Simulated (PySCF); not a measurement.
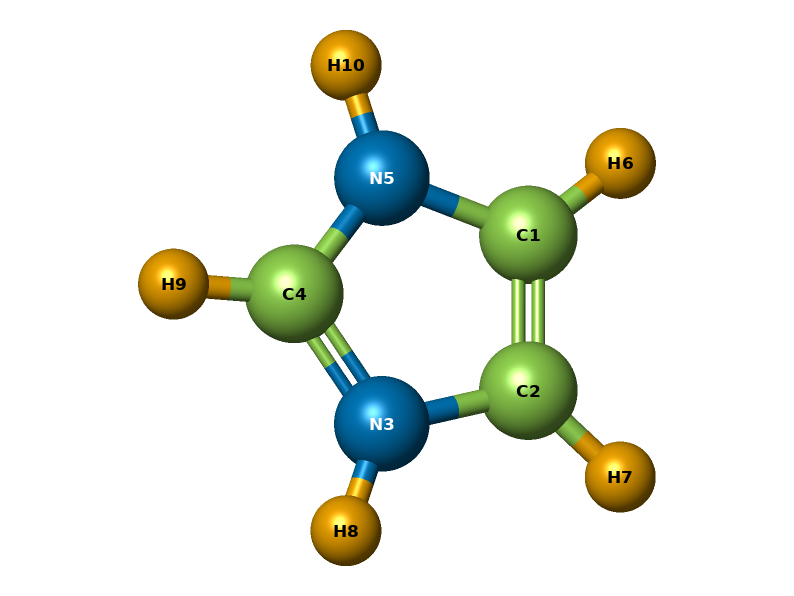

The species has charge +1 and is a spin singlet. The computed structure is the end point of a GFN2-xTB optimisation. No frequency run is at hand to confirm it as a minimum. Level of theory: delta-SCF UKS SCAN, pcX-2 on the ionised atom, pcseg-1 elsewhere, spin-free X2C (PySCF 2.14.0).

Give the core-electron binding energies (to vacuum) of C1 1s, N3 1s, C4 1s.

```
atom  level  binding energy (eV)
  C1     1s                297.3
  N3     1s                413.3
  C4     1s                298.7
```

The PySCF run behind this (10 atoms in its input) needed 14 s (wall time) on one thread (processor not recorded).
